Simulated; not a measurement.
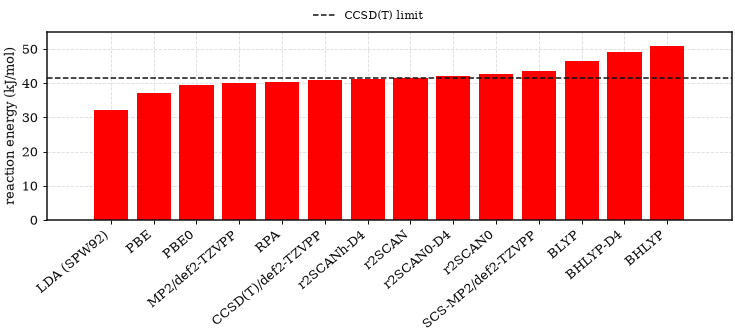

Electronic reaction energy of GeSiH₃OCl ([SiH3][O][Ge][Cl]) [singlet] + CH₇NSi (CN[SiH3]) → CH₉NSi₂ (CN([SiH3])[SiH3]) + GeHOCl ([OH][Ge][Cl]) [singlet] (SMILES in brackets) at several levels (functionals in def2-TZVPP unless a basis is named), isolated molecules at PBE0-D4 triple-zeta geometries, minima by their frequencies, no zero-point or thermal terms. The line is frozen-core CCSD(T) at the basis limit (MP2 extrapolated from triple and quadruple zeta, plus CCSD(T) less MP2 in a smaller set). RPA holds a correlation term that converges slowly with the basis, so part of the distance to the limit is basis error. No dispersion term is added to PBE, PBE0, r2SCAN, r2SCAN0, BLYP and BHLYP. The distance of MP2/def2-TZVPP, CCSD(T)/def2-TZVPP and SCS-MP2/def2-TZVPP to the limit includes basis error.

Q: Which level comes closest to the line (CCSD(T) limit), and which misses most?

A: Closest r2SCAN (41.5 kJ/mol), against 41.5 kJ/mol; farthest BHLYP (50.9 kJ/mol).

Q: Give the values.

A:
```
             level  kJ/mol  less CCSD(T) limit
       LDA (SPW92)    32.3                −9.3
               PBE    37.2                −4.3
              PBE0    39.6                −1.9
    MP2/def2-TZVPP    40.0                −1.5
               RPA    40.4                −1.1
CCSD(T)/def2-TZVPP    41.1                −0.5
        r2SCANh-D4    41.3                −0.3
            r2SCAN    41.5                −0.1
        r2SCAN0-D4    42.0                 0.5
           r2SCAN0    42.8                 1.3
SCS-MP2/def2-TZVPP    43.7                 2.2
              BLYP    46.4                 4.9
          BHLYP-D4    49.1                 7.6
             BHLYP    50.9                 9.4
     CCSD(T) limit    41.5                 0.0
```

Note: no scalar relativity up to krypton; outer-core shells are correlated without core-valence functions, which makes the correlated values less sure; one conformer of each flexible molecule.
